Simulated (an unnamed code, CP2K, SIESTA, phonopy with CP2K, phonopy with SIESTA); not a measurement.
# BaSi3 (Pm-3m): frozen phonons in the unit cell

Aim: the zone-centre modes of BaSi3 (Pm-3m) from the forces on displaced atoms, in more than one program.

Calculated with the unnamed code; DFT PBEsol, scalar-relativistic, plane waves, PAW (first level).

The structure was built from a prototype and need not be the compound's stable phase.

**1. Starting point**

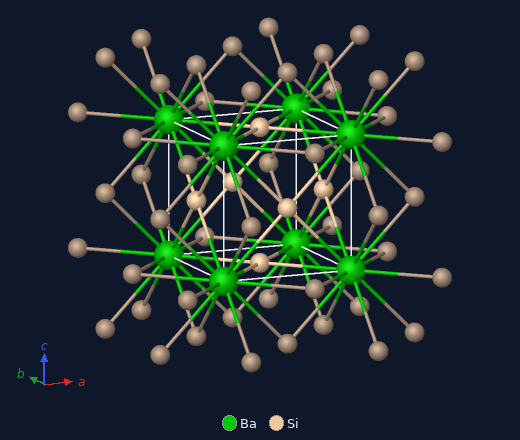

Start, viewed slightly off an axis; barium green, silicon light orange. Some periodic images of atoms are drawn too.

**2. A first look**

A cheap run with smearing and empty bands tells whether the crystal has a gap, which sets the smearing width and the k meshes later on.

The input, input.yaml:

```yaml
crystal:
  lattice:
    - [4.69784117, 0.0, 0.0]
    - [0.0, 4.69784117, 0.0]
    - [0.0, 0.0, 4.69784117]
  atoms:
    - { symbol: Ba, position: [0.0, 0.0, 0.0] }
    - { symbol: Si, position: [0.0, 0.5, 0.5] }
    - { symbol: Si, position: [0.5, 0.0, 0.5] }
    - { symbol: Si, position: [0.5, 0.5, 0.0] }
kpoints:
  mp_grid: { grid: [4, 4, 4] }
hamiltonian:
  xc: pbesol
scf:
  occupations: { method: gaussian, width: 0.1 }
output:
  forces: true
  stress: true
  eigenvalues: true
```

Launch:

```bash
dft run input.yaml --threads 2 --pin off --max-ram 5120MiB --backend cpu --events-out ev --progress --plain --runs-dir out
```

Numbers of over 12 decimals in the logs are rounded to 6 here.

The log of the run:

```text
Engine: dft, aarch64-unknown-linux-gnu
Pseudopotentials: kind: paw
Pseudopotential: Ba, paw, valence charge 10, recommended cutoff 420 eV (normal), Ba.paw
Pseudopotential: Si, paw, valence charge 4, recommended cutoff 420 eV (normal), Si.paw
Functional definition: PBEsol
  exchange = pbesol_x
  correlation = pbesol_c
Crystal: 4 atoms, lattice volume = 103.680 Å³
Basis set: ecut = 420 eV, 2007 PW (Γ), exchange–correlation on 64×64×64 points (8 copies of the dense FFT grid, shifted against one another)
Bands: 15, of which v1, the nominal top of the filled ones, is band 11 counted from 1 (10 counted from 0)
Symmetry: 48 space group operations
Space group: Pm-3m (ITA 221), of the structure as read, at distance tolerance 4.7e-5 Å
k-points: 10 of 64
Non-local potential: Ba, projectors of the file, l = 0: 3, l = 1: 2, l = 2: 2, l = 3: 2
Non-local potential: Si, projectors of the file, l = 0: 2, l = 1: 2, l = 2: 2
[...]
E_smearing   = -0.013208  (= −TS)
  E_closure    = 0.000000  (closes the sum)
  Σ components = -7725.481596   (vs F -7725.481596, Δ=0.00e0)
--- Forces (eV/Å), atoms counted from 1 ---
  atom   1  Ba    -0.00000000     0.00000000     0.00000000
  atom   2  Si    -0.00000000     0.00000000     0.00000000
  atom   3  Si    -0.00000000     0.00000000     0.00000000
  atom   4  Si    -0.00000000    -0.00000000     0.00000000
  max |Σ_I F_I| component: 2.48e-30 eV/Å
--- Stress (GPa, compression-positive) ---
       -8.190332       0.000000       0.000000
       -0.000000      -8.190332       0.000000
        0.000000       0.000000      -8.190332
  P = ⅓ Tr σ = -8.1903 GPa (-81.903 kbar)
--- Band table (eV; the first three rows and the last of 10) ---
  k-point 0: bands = [... 7 lower, 5.1588, 5.1588, 5.1588, 8.2510, 8.2510, 8.2511, 9.8009, 9.8009]
  k-point 1: bands = [... 7 lower, 5.0606, 5.0606, 5.7903, 6.5890, 7.4478, 7.4478, 9.6521, 10.0928]
  k-point 2: bands = [... 7 lower, 4.9074, 4.9074, 5.6357, 7.2389, 7.2389, 7.4864, 7.7464, 9.7293]
  k-point 9: bands = [... 7 lower, 3.0595, 5.3659, 5.3659, 5.3659, 10.6859, 10.8930, 10.8930, 10.8930]
[key lines of the parts left out:]
SCF converged after 6 iterations
Free energy (F): -7725.481596 eV
Fermi energy:    6.867640 eV
```

It took 3.6 s on 2 threads of Arm Neoverse V2, shared host; peak memory 0.34 GiB; 1.5 s of CPU time.

Numbers from this step:

- pressure: -8.190 GPa
- volume per atom: 25.92 Å³
- gap on the k-mesh: 0 eV

No gap opens on this mesh, so smearing is kept; the start stands at -8.2 GPa.

**3. Rough relaxation**

The start is far from rest, so a first relaxation with loose thresholds takes it most of the way.

input.yaml: that of step 2 with these lines changed.

```diff
@@ -20 +20,6 @@
   eigenvalues: true
+relax:
+  adjacent_minimum: "off"
+  f_tol: 0.05
+  max_steps: 80
+  cell: { stress_tol: 0.5 }
```

The log of the run:

```text
[...]
Crystal: 4 atoms, lattice volume = 103.680 Å³
Basis set: ecut = 420 eV, 2007 PW (Γ), exchange–correlation on 64×64×64 points (8 copies of the dense FFT grid, shifted against one another)
Bands: 15, of which v1, the nominal top of the filled ones, is band 11 counted from 1 (10 counted from 0)
Symmetry: 48 space group operations
[...]
k-points: 10 of 64
[...]
SCF iter   1: F=—  HF=-7725.485303 eV  |F-HF|=—  |Δ(HF+E_count)|=         —  Δρ=2.47e-3  dr2=1.08e-2  ethr=1.77e-3  ⟨swp⟩=6.8  Hψ=950  notcnv=0
[...]
SCF iter   6: F=-7725.481596 eV  HF=-7725.481596 eV  |F-HF|=4.96e-9  |Δ(HF+E_count)|=   6.61e-8  Δρ=2.93e-6  dr2=1.65e-8  ethr=4.55e-10  ⟨swp⟩=6.3  Hψ=786  notcnv=0
SCF 1 converged in 6 iterations: F = -7725.481596 eV  dr2 = 1.65e-8
[...]
0.000000      -0.080397      -0.000000
       -0.000000      -0.000000      -0.080397
  P = ⅓ Tr σ = -0.0804 GPa (-0.804 kbar)
--- Band table (eV; the first three rows and the last of 10) ---
  k-point 0: bands = [... 7 lower, 7.2689, 7.2689, 7.2689, 10.7070, 10.7070, 10.7070, 11.9666, 11.9666]
  k-point 1: bands = [... 7 lower, 6.9657, 6.9657, 7.9657, 8.6609, 9.7477, 9.7477, 12.2988, 12.7593]
  k-point 2: bands = [... 7 lower, 6.6021, 6.6021, 7.3280, 9.6695, 9.6695, 10.2129, 10.5872, 12.5395]
  k-point 9: bands = [... 7 lower, 4.3939, 7.9356, 7.9356, 7.9356, 13.7255, 14.0222, 14.0222, 14.0222]
--- Relaxed structure (4 steps of the walk, 4 accepted, 1 SCFs on fresh bases) ---
  F+E_penalty+E_count = -7726.07597854 eV   max|allowed force component| = 1.828e-31 eV/Å   (the final SCF, on the basis selected at the relaxed cell)
  cell:  # Å, volume = 84.6034 Å³
    - [4.389981, 0, 0]
    - [0, 4.389981, 0]
    - [0, 0, 4.389981]
  atoms:
    - { symbol: Ba, position: [0, 0, 0] }
    - { symbol: Si, position: [0, 0.5, 0.5] }
    - { symbol: Si, position: [0.5, 0, 0.5] }
    - { symbol: Si, position: [0.5, 0.5, 0] }
[key lines of the parts left out:]
SCF converged after 3 iterations
Free energy (F): -7726.075979 eV
Fermi energy:    9.147877 eV
```

It took 2.6 s on 2 threads; peak memory 0.36 GiB.

Relaxation path:

```tsv
step	energy less that of the first step (eV)	largest force component (eV/Å)	pressure (GPa)	volume (Å³)
1	0.0000	0.0000	-8.19	103.68
2	-0.5469	0.0000	-3.07	89.24
3	-0.5839	0.0000	1.72	82.38
4	-0.5949	0.0000	-0.06	84.60
5*	-0.5944	0.0000	-0.08	84.60
```

Relaxation steps marked * repeat the geometry before them on a plane-wave basis chosen anew for their cell, so energy and pressure can jump there.

The run keeps the 48 symmetry operations that it works with, so distortions that break them were not tested.

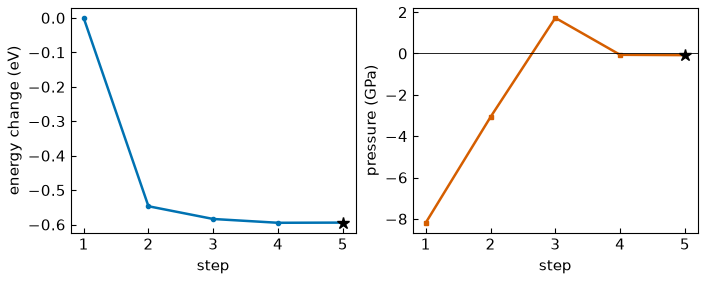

Energy and pressure along the relaxation. Stars mark steps on a basis chosen anew.

```tsv
conventional cell, symmetrised	before	after	change
a (Å)	4.698	4.390	-6.6 %
b (Å)	4.698	4.390	-6.6 %
c (Å)	4.698	4.390	-6.6 %
volume (Å³/atom)	25.92	21.15	-18.4 %
```

Worked out from the results:

```yaml
pressure: -0.08040 GPa
volume_per_atom: 21.15 Å³
```

**4. Relaxing the cell and atoms**

Harmonic phonons need atoms free of forces, and the cell at zero pressure is wanted, so the reference level first brings cell and atoms to rest.

input.yaml, the sections that differ from step 3:

```yaml
crystal:
  lattice:
    - [4.3899806395, 0.0, 0.0]
    - [0.0, 4.3899806395, 0.0]
    - [0.0, 0.0, 4.3899806395]
  atoms:
    - { symbol: Ba, position: [0.0, 0.0, 0.0] }
    - { symbol: Si, position: [0.0, 0.5, 0.5] }
    - { symbol: Si, position: [0.5, 0.0, 0.5] }
    - { symbol: Si, position: [0.5, 0.5, 0.0] }
kpoints:
  mp_grid: { grid: [10, 10, 10] }
relax:
  adjacent_minimum: "off"
  f_tol: 0.005
  max_steps: 80
  cell: { stress_tol: 0.05 }
# hamiltonian, scf, output: as in step 3
```

The log of the run:

```text
[...]
Crystal: 4 atoms, lattice volume = 84.603 Å³
Basis set: ecut = 420 eV, 1647 PW (Γ), exchange–correlation on 60×60×60 points (8 copies of the dense FFT grid, shifted against one another)
Bands: 15, of which v1, the nominal top of the filled ones, is band 11 counted from 1 (10 counted from 0)
Symmetry: 48 space group operations
[...]
k-points: 56 of 1000
[...]
SCF iter   1: F=—  HF=-7726.055208 eV  |F-HF|=—  |Δ(HF+E_count)|=         —  Δρ=1.93e-3  dr2=5.41e-3  ethr=1.77e-3  ⟨swp⟩=6.2  Hψ=5314  notcnv=0
[...]
SCF iter   6: F=-7726.054313 eV  HF=-7726.054313 eV  |F-HF|=2.26e-10  |Δ(HF+E_count)|=   2.42e-9  Δρ=6.77e-7  dr2=5.98e-10  ethr=1.22e-10  ⟨swp⟩=3.2  Hψ=3476  notcnv=0
SCF 1 converged in 6 iterations: F = -7726.054313 eV  dr2 = 5.98e-10
[...]
relax step   1: F+E_penalty+E_count = -7726.05431331 eV  Δ(F+E_penalty+E_count) = +0.000e0 eV  max|allowed force component| = 8.875e-31 eV/Å  Δτ_max = 0.0000 Å  P = +0.736 GPa  Ω = 84.603 Å³  (6 SCF iters, dr2 threshold 1.00e-7 eV, accepted)
[...]
relax step   2: F+E_penalty+E_count = -7726.05618786 eV  Δ(F+E_penalty+E_count) = -1.875e-3 eV  max|allowed force component| = 2.342e-31 eV/Å  Δτ_max = 0.0000 Å  P = -0.287 GPa  Ω = 86.083 Å³  energy of the carried Pulay correction = -1.284e-4 eV  (5 SCF iters, dr2 threshold 4.00e-7 eV, accepted)
[...]
relax step   4: F+E_penalty+E_count = -7726.05670847 eV  Δ(F+E_penalty+E_count) = -9.931e-5 eV  max|allowed force component| = 1.602e-31 eV/Å  Δτ_max = 0.0000 Å  P = -0.004 GPa  Ω = 85.663 Å³  stress off target by 3.78e-3 GPa  SCF on the basis re-selected at this cell (its energy is not comparable with the rows above)  (4 SCF iters)
basis re-selected at this cell: Δ(F+E_penalty+E_count) = -9.931e-5 eV, ΔP = +0.002 GPa vs the last step (what re-selecting the basis moved, of the pressure what is left beyond the Pulay correction that the steps carried, after the strain that the cell walked since its last selection, with what the two solves' SCF thresholds leave and, on support functions, any second-order correction that the steps lacked; it is no m [...]
SCF converged after 4 iterations
Free energy (F): -7726.056708 eV
[...]
Internal energy: -7726.046931 eV  (E = F + TS)
E sigma→0 (E₀):  -7726.051820 eV
Entropy (-TS):   -0.009777 eV (-2.444 meV/atom)
Fermi energy:    8.984369 eV
[...]
--- Stress (GPa, compression-positive) ---
       -0.003779      -0.000000      -0.000000
       -0.000000      -0.003779       0.000000
       -0.000000       0.000000      -0.003779
  P = ⅓ Tr σ = -0.0038 GPa (-0.038 kbar)
--- Band table (eV; the first three rows and the last of 56) ---
  k-point 0: bands = [... 7 lower, 7.1224, 7.1224, 7.1224, 10.5566, 10.5566, 10.5566, 11.8314, 11.8314]
  k-point 1: bands = [... 7 lower, 7.0756, 7.0756, 7.1990, 9.9474, 10.1693, 10.1693, 11.8867, 12.2990]
  k-point 2: bands = [... 7 lower, 6.9345, 6.9345, 7.5298, 8.9867, 9.7313, 9.7313, 12.0468, 12.5876]
  k-point 55: bands = [... 7 lower, 4.2857, 7.7652, 7.7652, 7.7652, 13.5296, 13.8305, 13.8305, 13.8305]
--- Relaxed structure (3 steps of the walk, 3 accepted, 1 SCFs on fresh bases) ---
[...]
cell:  # Å, volume = 85.6631 Å³
    - [4.408234, 0, 0]
    - [0, 4.408234, 0.0]
    - [0, 0.0, 4.408234]
  atoms:
    - { symbol: Ba, position: [0, 0, 0] }
    - { symbol: Si, position: [0, 0.5, 0.5] }
    - { symbol: Si, position: [0.5, 0, 0.5] }
    - { symbol: Si, position: [0.5, 0.5, 0] }
```

It took 7.4 s on 2 threads; peak memory 0.42 GiB; 14 s of CPU time.

The steps of the relaxation:

```tsv
step	energy less that of the first step (eV)	largest force component (eV/Å)	pressure (GPa)	volume (Å³)
1	0.0000	0.0000	0.74	84.60
2	-0.0019	0.0000	-0.29	86.08
3	-0.0023	0.0000	-0.01	85.66
4*	-0.0024	0.0000	0.00	85.66
```

Relaxation steps marked * repeat the geometry before them on a plane-wave basis chosen anew for their cell, so energy and pressure can jump there.

Forces are held to the 48 operations that the run works with; a distortion that breaks them can't arise in this run.

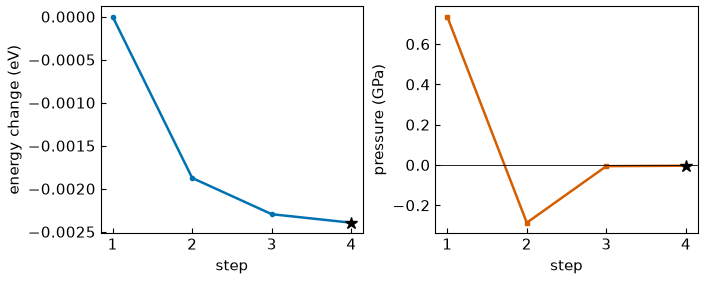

Energy and pressure along the relaxation. Stars mark steps on a basis chosen anew.

```tsv
conventional cell, symmetrised	before	after	change
a (Å)	4.390	4.408	+0.4 %
b (Å)	4.390	4.408	+0.4 %
c (Å)	4.390	4.408	+0.4 %
volume (Å³/atom)	21.15	21.42	+1.3 %
```

Final coordinates:

```xyz
4
Lattice="4.4082 0.0000 0.0000 0.0000 4.4082 0.0000 0.0000 0.0000 4.4082" Properties=species:S:1:pos:R:3 pbc="T T T"
Ba    0.0000    0.0000    0.0000
Si    0.0000    2.2041    2.2041
Si    2.2041    0.0000    2.2041
Si    2.2041    2.2041    0.0000
```

Numbers from this step:

| Property | Result |
| --- | --- |
| pressure | -0.003779 GPa |
| volume per atom | 21.42 Å³ |

**5. Tight relaxation**

Linear response wants forces and stress near zero, so the relaxation is tightened. Mesh or smearing change with it, which can move the cell a little.

input.yaml, the sections that differ from step 4:

```yaml
crystal:
  lattice:
    - [4.4082341637, 0.0, 0.0]
    - [0.0, 4.4082341637, 0.0]
    - [0.0, 0.0, 4.4082341637]
  atoms:
    - { symbol: Ba, position: [0.0, 0.0, 0.0] }
    - { symbol: Si, position: [0.0, 0.5, 0.5] }
    - { symbol: Si, position: [0.5, 0.0, 0.5] }
    - { symbol: Si, position: [0.5, 0.5, 0.0] }
scf:
  occupations: { method: methfessel_paxton, width: 0.15 }
relax:
  adjacent_minimum: "off"
  f_tol: 0.001
  max_steps: 60
  cell: { stress_tol: 0.01 }
# kpoints, hamiltonian, output: as in step 4
```

The log of the run:

```text
[...]
Crystal: 4 atoms, lattice volume = 85.663 Å³
Basis set: ecut = 420 eV, 1743 PW (Γ), exchange–correlation on 60×60×60 points (8 copies of the dense FFT grid, shifted against one another)
Bands: 15, of which v1, the nominal top of the filled ones, is band 11 counted from 1 (10 counted from 0)
Symmetry: 48 space group operations
[...]
k-points: 56 of 1000
[...]
SCF iter   1: F=—  HF=-7726.054003 eV  |F-HF|=—  |Δ(HF+E_count)|=         —  Δρ=1.94e-3  dr2=5.58e-3  ethr=1.77e-3  ⟨swp⟩=6.0  Hψ=5195  notcnv=0
[...]
SCF iter   5: F=-7726.052856 eV  HF=-7726.052856 eV  |F-HF|=4.43e-9  |Δ(HF+E_count)|=   1.53e-7  S|Δr|=    0.00e0  Δρ=6.46e-6  dr2=3.00e-8  ethr=4.55e-10  ⟨swp⟩=5.5  Hψ=5160  notcnv=0
SCF 1 converged in 5 iterations: F = -7726.052856 eV  dr2 = 3.00e-8
[...]
relax step   1: F+E_penalty+E_count = -7726.05285554 eV  Δ(F+E_penalty+E_count) = +0.000e0 eV  max|allowed force component| = 1.750e-30 eV/Å  Δτ_max = 0.0000 Å  P = -0.010 GPa  Ω = 85.663 Å³  (5 SCF iters, dr2 threshold 1.00e-7 eV, accepted)
[...]
relax step   2: F+E_penalty+E_count = -7726.05285777 eV  Δ(F+E_penalty+E_count) = -2.224e-6 eV  max|allowed force component| = 4.026e-31 eV/Å  Δτ_max = 0.0000 Å  P = +0.004 GPa  Ω = 85.642 Å³  energy of the carried Pulay correction = +1.807e-6 eV  (4 SCF iters, dr2 threshold 2.64e-10 eV, accepted)
[...]
relax step   3: F+E_penalty+E_count = -7726.05285514 eV  Δ(F+E_penalty+E_count) = +2.631e-6 eV  max|allowed force component| = 1.890e-31 eV/Å  Δτ_max = 0.0000 Å  P = +0.004 GPa  Ω = 85.642 Å³  stress off target by 3.86e-3 GPa  SCF on the basis re-selected at this cell (its energy is not comparable with the rows above)  (4 SCF iters)
[...]
SCF converged after 4 iterations
Stability not checked: this state was not tested for a lower state beside it, because cold or Methfessel-Paxton smearing, or corrected tetrahedra, fill the levels in a way that the test cannot read (fill_not_monotonic; see scf.lower_state_search)
Free energy (F): -7726.052855 eV
[...]
Internal energy: -7726.049959 eV  (E = F + TS)
E sigma→0 (E₀):  -7726.052131 eV
Entropy (-TS):   -0.002896 eV (-0.724 meV/atom)
Fermi energy:    8.989140 eV
[...]
--- Stress (GPa, compression-positive) ---
        0.003862       0.000000       0.000000
        0.000000       0.003862       0.000000
       -0.000000       0.000000       0.003862
  P = ⅓ Tr σ = 0.0039 GPa (0.039 kbar)
--- Band table (eV; the first three rows and the last of 56) ---
  k-point 0: bands = [... 7 lower, 7.1252, 7.1252, 7.1252, 10.5597, 10.5597, 10.5597, 11.8341, 11.8341]
  k-point 1: bands = [... 7 lower, 7.0783, 7.0783, 7.2017, 9.9504, 10.1722, 10.1722, 11.8895, 12.3021]
  k-point 2: bands = [... 7 lower, 6.9371, 6.9371, 7.5325, 8.9895, 9.7342, 9.7342, 12.0496, 12.5913]
  k-point 55: bands = [... 7 lower, 4.2874, 7.7686, 7.7686, 7.7686, 13.5336, 13.8344, 13.8344, 13.8344]
--- Relaxed structure (2 steps of the walk, 2 accepted, 1 SCFs on fresh bases) ---
[...]
cell:  # Å, volume = 85.6423 Å³
    - [4.407876, 0, 0.0]
    - [0, 4.407876, 0.0]
    - [0.0, 0.0, 4.407876]
  atoms:
    - { symbol: Ba, position: [0, 0, 0] }
    - { symbol: Si, position: [0, 0.5, 0.5] }
    - { symbol: Si, position: [0.5, 0, 0.5] }
    - { symbol: Si, position: [0.5, 0.5, 0] }
```

Wall time 5.5 s (2 threads); peak memory 0.43 GiB; 11 s of CPU time.

Little changed from the start: no atom moved by 0.005 Å and no cell edge by 0.1 %.

Worked out from the results:

| Item | Value |
| --- | --- |
| pressure | 0.003862 GPa |
| volume per atom | 21.41 Å³ |

The pressure is down to 0.004 GPa, small enough for phonons.

[end of part 1 of 3]

[Host names and launcher messages were left out of these logs when they were recorded.]

[Logs are printed without paths, hosts, clocks, repeated set-up lines and the standing remarks that a program may print on its own settings, such as how far it seeks lower states.]

[Hosts, paths, dates, database ids (printed as entryN), source tags and the programs' standing remarks are cut or masked in the printed files.]
